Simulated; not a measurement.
**Nudged elastic band, with input and output: C2H8FNOSSi (part 1 of 2)**

C2H8FNOSSi, computed with RKS BLYP/6-31G.

The run did not end well. One setting was made poor on purpose. It belongs to a series of runs on one base structure; here: band between the two ends.

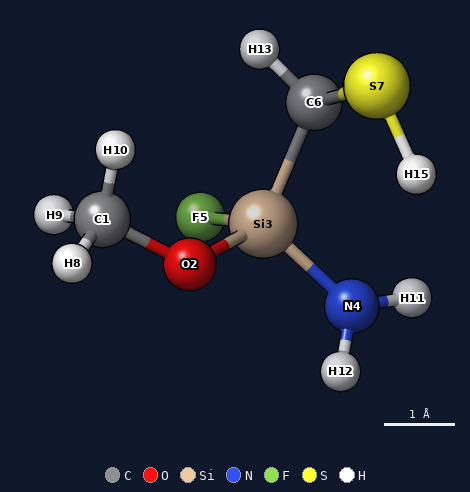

Figure 1. The input geometry (ball-and-stick view, seen at a tilt; atoms are numbered from 1 in the order of the input).

Input file
```yaml
crystal:
  periodic: [false, false, false]
  atoms:
    - { symbol: C, position_ang: [-1.16665, -2.100747, 0.327872] }
    - { symbol: O, position_ang: [0.09099, -1.345627, 0.468152] }
    - { symbol: Si, position_ang: [0.543191, 0.001021, -0.510349] }
    - { symbol: "N", position_ang: [2.115903, 0.436522, 0.108259] }
    - { symbol: F, position_ang: [0.552595, -0.531415, -2.148922] }
    - { symbol: C, position_ang: [-0.607121, 1.52554, -0.519123] }
    - { symbol: S, position_ang: [-0.966018, 2.210752, 1.250745] }
    - { symbol: H, position_ang: [-1.131732, -2.898852, 1.0813] }
    - { symbol: H, position_ang: [-1.253677, -2.548459, -0.676739] }
    - { symbol: H, position_ang: [-2.039026, -1.45336, 0.525473] }
    - { symbol: H, position_ang: [2.605005, 1.287128, -0.155971] }
    - { symbol: H, position_ang: [2.683988, -0.245039, 0.605231] }
    - { symbol: H, position_ang: [-1.594525, 1.280627, -0.935593] }
    - { symbol: H, position_ang: [-0.176948, 2.331327, -1.134072] }
    - { symbol: H, position_ang: [0.322126, 1.999883, 1.743037] }
basis:
  gaussian: { orbitals: "6-31G" }
hamiltonian:
  xc: blyp
neb:
  order_check: false
  images: 5
  f_tol: 0.05
  max_iterations: 33
  max_displacement: 0.5
  optimiser: lbfgs
  final_atoms:
    - { symbol: C, position_ang: [-1.18921858, -2.07984313, 0.3849516] }
    - { symbol: O, position_ang: [0.06131506, -1.31807195, 0.54668972] }
    - { symbol: Si, position_ang: [0.56821964, -0.02865377, -0.48055958] }
    - { symbol: "N", position_ang: [2.10684703, 0.4420019, 0.19646371] }
    - { symbol: F, position_ang: [0.66482291, -0.65170016, -2.08426483] }
    - { symbol: C, position_ang: [-0.57614901, 1.4926565, -0.63584051] }
    - { symbol: S, position_ang: [-1.0127392, 2.28824826, 1.06896797] }
    - { symbol: H, position_ang: [-1.22171243, -2.59058886, -0.59285474] }
    - { symbol: H, position_ang: [-2.06939651, -1.42117115, 0.49177692] }
    - { symbol: H, position_ang: [-1.19976933, -2.82884614, 1.18852945] }
    - { symbol: H, position_ang: [2.64426178, -0.20912745, 0.76353176] }
    - { symbol: H, position_ang: [2.61296455, 1.27481077, -0.09183619] }
    - { symbol: H, position_ang: [-1.54390281, 1.22175067, -1.08132621] }
    - { symbol: H, position_ang: [-0.11600084, 2.25785785, -1.28012313] }
    - { symbol: H, position_ang: [0.24855874, 2.09997766, 1.63519407] }
  initial_path:
    images:
      - { positions_ang: [[-1.16665, -2.100747, 0.327872], [0.09099, -1.345627, 0.468152], [0.543191, 0.001021, -0.510349], [2.115903, 0.436522, 0.108259], [0.552595, -0.531415, -2.148922], [-0.607121, 1.52554, -0.519123], [-0.966018, 2.210752, 1.250745], [-1.131732, -2.898852, 1.0813], [-1.253677, -2.548459, -0.676739], [-2.039026, -1.45336, 0.525473], [2.605005, 1.287128, -0.155971], [2.683988, -0.245039, 0.605231], [-1.594525, 1.280627, -0.935593], [-0.176948, 2.331327, -1.134072], [0.322126, 1.999883, 1.743037]] }
      - { positions_ang: [[-1.10275706, -2.0210204, 0.40385578], [0.02944279, -1.42619819, 0.14645931], [0.53149198, -0.02206855, -0.58570093], [2.02911022, 0.30962618, 0.21548753], [0.81324263, -0.38323471, -2.14389602], [-0.61238343, 1.47727363, -0.5865052], [-1.03457611, 2.0654449, 1.15408548], [-1.15279391, -2.8898358, 0.91167653], [-1.48892594, -2.12538808, -0.31942685], [-1.56421362, -1.47706797, 0.86625121], [2.38061159, 1.1801684, 0.11853268], [2.67678135, -0.24470213, 0.37800167], [-1.5783565, 1.25199999, -1.0769204], [-0.16880484, 2.30950077, -1.12445847], [0.22023186, 1.94480296, 1.67185769]] }
      - { positions_ang: [[-1.03886411, -1.9412938, 0.47983957], [-0.03210442, -1.50676939, -0.17523338], [0.51979295, -0.0451581, -0.66105286], [1.94231744, 0.18273037, 0.32271605], [1.07389026, -0.23505442, -2.13887005], [-0.61764587, 1.42900726, -0.65388739], [-1.10313422, 1.9201378, 1.05742595], [-1.17385583, -2.8808196, 0.74205307], [-1.72417487, -1.70231716, 0.03788529], [-1.08940124, -1.50077593, 1.20702943], [2.15621818, 1.0732088, 0.39303636], [2.6695747, -0.24436526, 0.15077234], [-1.562188, 1.22337299, -1.21824781], [-0.16066169, 2.28767453, -1.11484494], [0.11833771, 1.88972293, 1.60067838]] }
      - { positions_ang: [[-0.97497117, -1.8615672, 0.55582335], [-0.09365163, -1.58734058, -0.49692607], [0.50809393, -0.06824766, -0.73640479], [1.85552467, 0.05583455, 0.42994458], [1.33453789, -0.08687413, -2.13384407], [-0.6229083, 1.38074089, -0.72126959], [-1.17169232, 1.7748307, 0.96076643], [-1.19491774, -2.8718034, 0.5724296], [-1.95942381, -1.27924624, 0.39519744], [-0.61458886, -1.5244839, 1.54780764], [1.93182478, 0.9662492, 0.66754003], [2.66236805, -0.2440284, -0.07645698], [-1.5460195, 1.19474598, -1.35957521], [-0.15251853, 2.2658483, -1.10523142], [0.01644357, 1.83464289, 1.52949907]] }
      - { positions_ang: [[-1.04638697, -1.93432584, 0.4988661], [-0.04199607, -1.49758437, -0.14905414], [0.52813583, -0.05504969, -0.65112306], [1.93929879, 0.184557, 0.35211762], [1.11129956, -0.27514947, -2.11731766], [-0.60732187, 1.41804609, -0.69279323], [-1.11870795, 1.94596989, 0.99683361], [-1.20384931, -2.77806522, 0.18400149], [-1.99608138, -1.32655455, 0.4273906], [-0.80964902, -1.95927131, 1.42804824], [2.16930378, 0.57445698, 0.69953728], [2.64590022, 0.26225133, -0.08158339], [-1.54531394, 1.20374754, -1.26682555], [-0.14034597, 2.26318482, -1.16352866], [0.09381529, 1.92308781, 1.56473073]] }
      - { positions_ang: [[-1.11780277, -2.00708449, 0.44190885], [0.0096595, -1.40782816, 0.19881779], [0.54817774, -0.04185173, -0.56584132], [2.02307291, 0.31327945, 0.27429067], [0.88806124, -0.46342482, -2.10079124], [-0.59173544, 1.45535129, -0.66431687], [-1.06572357, 2.11710907, 1.03290079], [-1.21278087, -2.68432704, -0.20442663], [-2.03273895, -1.37386285, 0.45958376], [-1.00470918, -2.39405873, 1.30828884], [2.40678278, 0.18266477, 0.73153452], [2.62943238, 0.76853105, -0.08670979], [-1.54460837, 1.2127491, -1.17407588], [-0.12817341, 2.26052134, -1.2218259], [0.17118702, 2.01153274, 1.5999624]] }
      - { positions_ang: [[-1.18921858, -2.07984313, 0.3849516], [0.06131506, -1.31807195, 0.54668972], [0.56821964, -0.02865377, -0.48055958], [2.10684703, 0.4420019, 0.19646371], [0.66482291, -0.65170016, -2.08426483], [-0.57614901, 1.4926565, -0.63584051], [-1.0127392, 2.28824826, 1.06896797], [-1.22171243, -2.59058886, -0.59285474], [-2.06939651, -1.42117115, 0.49177692], [-1.19976933, -2.82884614, 1.18852945], [2.64426178, -0.20912745, 0.76353176], [2.61296455, 1.27481077, -0.09183619], [-1.54390281, 1.22175067, -1.08132621], [-0.11600084, 2.25785785, -1.28012313], [0.24855874, 2.09997766, 1.63519407]] }
```

Run on 1 thread of Intel Xeon @ 2.70GHz, 189 GiB of memory available, shared host.

Launch command:
```bash
dft run input.yaml --threads 1 --pin off --max-ram 2048MiB --backend cpu --events-out ev --progress --plain --runs-dir out
```

Output
```
Engine: dft, x86_64-unknown-linux-gnu
Functional definition: BLYP
  parameter beta = 0.0042
  parameter a = 0.04918
  parameter b = 0.132
  parameter c = 0.2533
  parameter d = 0.349
  exchange = b88_x(beta = beta)
  correlation = lyp_c(a = a, b = b, c = c, d = d)
1176 factors; integrals over basis functions are off by at most 1.6e-4 eV
mean field evaluation 1: about -27149.2201 eV, gradient 9.3e1 eV
mean field evaluation 2: about -27091.0986 eV, gradient 1.7e2 eV
mean field evaluation 4: about -27166.4443 eV, gradient 1.7e1 eV
mean field evaluation 8: about -27167.0184 eV, gradient 5.5e-1 eV
mean field evaluation 16: about -27167.0076 eV, gradient 5.1e-4 eV
mean field -27167.00757723 eV, -998.3691140042 hartree, gradient 8.9e-5 eV, S^2 0.000000; 0 other end points of the search recorded, 0 dependent functions left out
the calculation of the forces begins
reference -27167.00794788 eV, -998.3691276253 hartree; 37, 37 occupied and 50, 50 virtual orbitals, 1176 factors
1176 factors; integrals over basis functions are off by at most 1.6e-4 eV
mean field evaluation 32: about -27167.0076 eV, gradient 3.8e-3 eV
mean field -27167.00757184 eV, -998.3691138061 hartree, gradient 8.9e-5 eV, S^2 0.000000; 0 other end points of the search recorded, 0 dependent functions left out
[... from here on the field's lines of each further geometry are left out, up to the last ...]
NEB iter   1: max|band force component| = 7.039e1 eV/Å  barrier→ = 19.3665 eV  barrier← = 19.3665 eV  Δτ_max = 0.5000 Å  (196 SCF iters)
NEB iter   2: max|band force component| = 3.091e1 eV/Å  barrier→ = 10.3459 eV  barrier← = 10.3459 eV  Δτ_max = 0.1117 Å  (160 SCF iters)
NEB iter   3: max|band force component| = 1.169e1 eV/Å  barrier→ = 6.1328 eV  barrier← = 6.1328 eV  Δτ_max = 0.1050 Å  (145 SCF iters)
NEB iter   4: max|band force component| = 6.224e0 eV/Å  barrier→ = 4.3531 eV  barrier← = 4.3530 eV  Δτ_max = 0.1904 Å  (143 SCF iters)
NEB iter   5: max|band force component| = 5.110e0 eV/Å  barrier→ = 2.1608 eV  barrier← = 2.1608 eV  Δτ_max = 0.1927 Å  (146 SCF iters)
NEB iter   6: max|band force component| = 6.028e0 eV/Å  barrier→ = 1.6309 eV  barrier← = 1.6308 eV  Δτ_max = 0.0972 Å  (147 SCF iters)
NEB iter   7: max|band force component| = 2.687e0 eV/Å  barrier→ = 1.1131 eV  barrier← = 1.1131 eV  Δτ_max = 0.0368 Å  (147 SCF iters)
NEB iter   8: max|band force component| = 2.652e0 eV/Å  barrier→ = 0.9370 eV  barrier← = 0.9370 eV  Δτ_max = 0.1520 Å  (148 SCF iters)
NEB iter   9: max|band force component| = 1.689e0 eV/Å  barrier→ = 0.5690 eV  barrier← = 0.5690 eV  Δτ_max = 0.1076 Å  (146 SCF iters)
NEB iter  10: max|band force component| = 3.155e0 eV/Å  barrier→ = 0.5268 eV  barrier← = 0.5268 eV  Δτ_max = 0.0491 Å  (144 SCF iters)
NEB iter  11: max|band force component| = 9.755e-1 eV/Å  barrier→ = 0.3634 eV  barrier← = 0.3634 eV  Δτ_max = 0.0098 Å  (141 SCF iters)
NEB iter  12: max|band force component| = 6.210e-1 eV/Å  barrier→ = 0.3454 eV  barrier← = 0.3454 eV  Δτ_max = 0.0310 Å  (132 SCF iters)
NEB iter  13: max|band force component| = 5.516e-1 eV/Å  barrier→ = 0.3043 eV  barrier← = 0.3043 eV  Δτ_max = 0.0350 Å  (149 SCF iters)
NEB iter  14: max|band force component| = 6.144e-1 eV/Å  barrier→ = 0.2843 eV  barrier← = 0.2843 eV  Δτ_max = 0.0096 Å  (147 SCF iters)
NEB iter  15: max|band force component| = 3.054e-1 eV/Å  barrier→ = 0.2771 eV  barrier← = 0.2771 eV  CI = image 4  Δτ_max = 0.0057 Å  (130 SCF iters)
NEB iter  16: max|band force component| = 2.473e-1 eV/Å  barrier→ = 0.2731 eV  barrier← = 0.2731 eV  CI = image 4  Δτ_max = 0.0140 Å  (118 SCF iters)
NEB iter  17: max|band force component| = 5.027e-1 eV/Å  barrier→ = 0.2652 eV  barrier← = 0.2652 eV  CI = image 4  Δτ_max = 0.0086 Å  (132 SCF iters)
NEB iter  18: max|band force component| = 3.015e-1 eV/Å  barrier→ = 0.2631 eV  barrier← = 0.2631 eV  CI = image 4  Δτ_max = 0.0037 Å  (121 SCF iters)
NEB iter  19: max|band force component| = 2.969e-1 eV/Å  barrier→ = 0.2615 eV  barrier← = 0.2615 eV  CI = image 4  Δτ_max = 0.1384 Å  (105 SCF iters)
NEB iter  20: max|band force component| = 2.045e0 eV/Å  barrier→ = 0.3137 eV  barrier← = 0.3137 eV  CI = image 4  Δτ_max = 0.0334 Å  (144 SCF iters)
NEB iter  21: max|band force component| = 5.196e-1 eV/Å  barrier→ = 0.2540 eV  barrier← = 0.2540 eV  CI = image 4  Δτ_max = 0.0057 Å  (149 SCF iters)
NEB iter  22: max|band force component| = 2.657e-1 eV/Å  barrier→ = 0.2494 eV  barrier← = 0.2494 eV  CI = image 4  Δτ_max = 0.0071 Å  (116 SCF iters)
NEB iter  23: max|band force component| = 2.134e-1 eV/Å  barrier→ = 0.2461 eV  barrier← = 0.2461 eV  CI = image 4  Δτ_max = 0.0151 Å  (117 SCF iters)
NEB iter  24: max|band force component| = 2.273e-1 eV/Å  barrier→ = 0.2418 eV  barrier← = 0.2418 eV  CI = image 4  Δτ_max = 0.0043 Å  (123 SCF iters)
NEB iter  25: max|band force component| = 1.438e-1 eV/Å  barrier→ = 0.2400 eV  barrier← = 0.2400 eV  CI = image 4  Δτ_max = 0.0029 Å  (114 SCF iters)
NEB iter  26: max|band force component| = 1.398e-1 eV/Å  barrier→ = 0.2391 eV  barrier← = 0.2391 eV  CI = image 4  Δτ_max = 0.0242 Å  (106 SCF iters)
NEB iter  27: max|band force component| = 2.332e-1 eV/Å  barrier→ = 0.2357 eV  barrier← = 0.2357 eV  CI = image 4  Δτ_max = 0.0040 Å  (137 SCF iters)
NEB iter  28: max|band force component| = 1.038e-1 eV/Å  barrier→ = 0.2340 eV  barrier← = 0.2340 eV  CI = image 4  Δτ_max = 0.0031 Å  (118 SCF iters)
NEB iter  29: max|band force component| = 7.179e-2 eV/Å  barrier→ = 0.2334 eV  barrier← = 0.2334 eV  CI = image 4  Δτ_max = 0.0064 Å  (109 SCF iters)
NEB iter  30: max|band force component| = 9.855e-2 eV/Å  barrier→ = 0.2328 eV  barrier← = 0.2328 eV  CI = image 4  Δτ_max = 0.0017 Å  (115 SCF iters)
NEB iter  31: max|band force component| = 7.173e-2 eV/Å  barrier→ = 0.2323 eV  barrier← = 0.2323 eV  CI = image 4  Δτ_max = 0.0058 Å  (103 SCF iters)
NEB iter  32: max|band force component| = 1.390e-1 eV/Å  barrier→ = 0.2319 eV  barrier← = 0.2319 eV  CI = image 4  Δτ_max = 0.0023 Å  (119 SCF iters)
the calculation of the forces begins
reference -27166.77672207 eV, -998.3606302333 hartree; 37, 37 occupied and 50, 50 virtual orbitals, 1176 factors
these checks for a lower state are left out or cut short: starts, cluster_reference, orbital_swaps, neighbouring_geometries, increment
1176 factors; integrals over basis functions are off by at most 1.6e-4 eV
mean field -27166.92649894 eV, -998.3661344318 hartree, gradient 2.1e-5 eV, S^2 0.000000; 0 other end points of the search recorded, 0 dependent functions left out
the calculation of the forces begins
reference -27166.92686861 eV, -998.3661480172 hartree; 37, 37 occupied and 50, 50 virtual orbitals, 1176 factors
NEB iter  33: max|band force component| = 7.344e-2 eV/Å  barrier→ = 0.2312 eV  barrier← = 0.2312 eV  CI = image 4  Δτ_max = 0.0061 Å  (102 SCF iters)
```

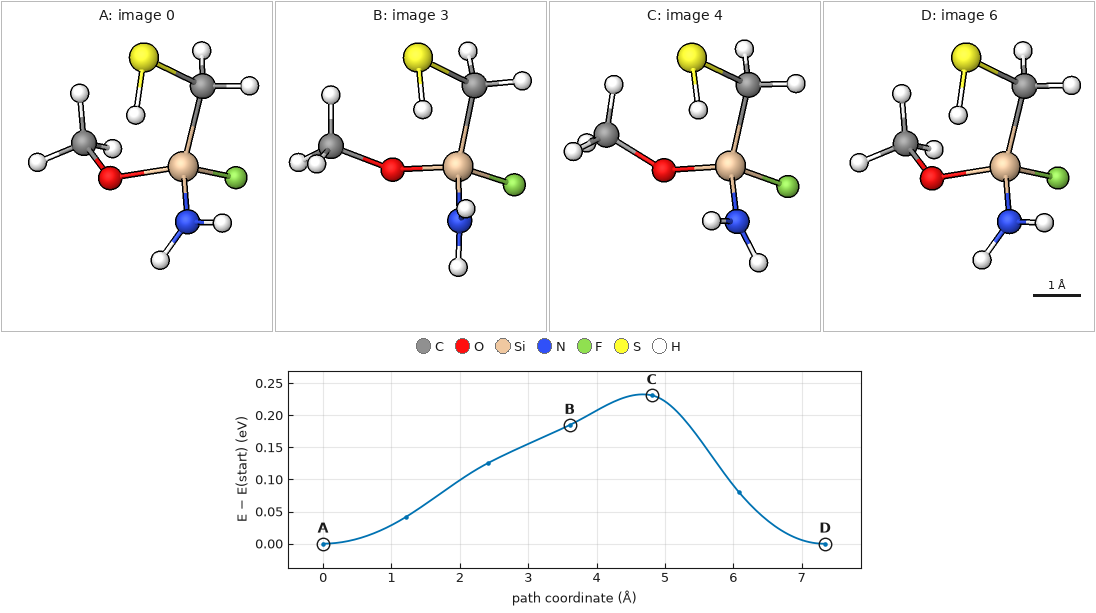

Figure 2. Images of the last band (counted from 0; ball-and-stick, seen at a tilt) above the energy along the path; the line is a cubic interpolation that uses the forces. The highest image is number 4, 0.231 eV above the start and 0.231 eV above the end (the climbing image); start and end have the same energy. The path is 7.35 Å long. The band had not converged after 33 iterations.

The BLYP/6-31G path search behind this (15 atoms in its input) lasted 19 min of wall time on one thread of Intel Xeon at 2.7 GHz. The machine was shared with other jobs. The program was a development build.
